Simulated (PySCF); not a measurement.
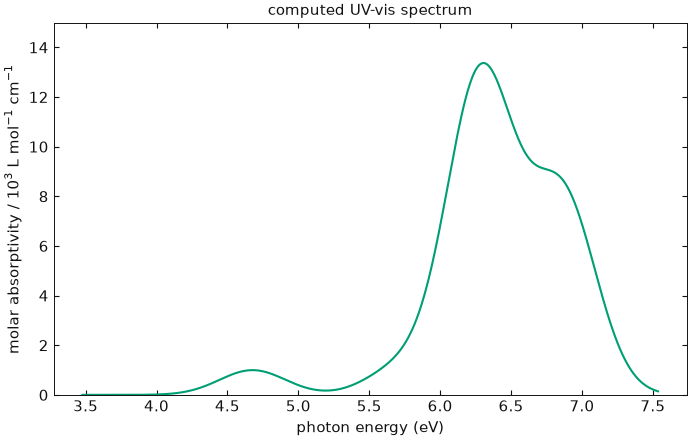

Computed absorption of C₅H₁₁AlO, SMILES C=C[C@H](C)[AlH][O]C, singlet. Vertical TDDFT excitations, CAM-B3LYP/def2-SVPD, PySCF 2.14.0, at a GFN2-xTB geometry (no frequency check), gas phase. Only the first 8 singlet excitations are included; each is broadened by a Gaussian of 1/e half-width 0.33 eV.

Does any vertical transition fall in the visible?

Answer. No singlet lies below 3.1 eV (beyond 400 nm), so at this level no vertical transition falls in the visible.

Where is the maximum of the broadened curve, and how high is it?

Answer. At about 6.3 eV (197 nm), with ε near 13000 L mol⁻¹ cm⁻¹.

Caveats: the tight-binding geometry is rougher than a DFT one and adds to the error; one conformer of a flexible molecule; core orbitals are frozen in the response.

The TDDFT CAM-B3LYP/def2-SVPD run behind this (18 atoms in its input) took 42 s of wall time on one thread of Arm Neoverse V2, with a peak memory of 1.1 GiB. The host was shared, so the time is rough.
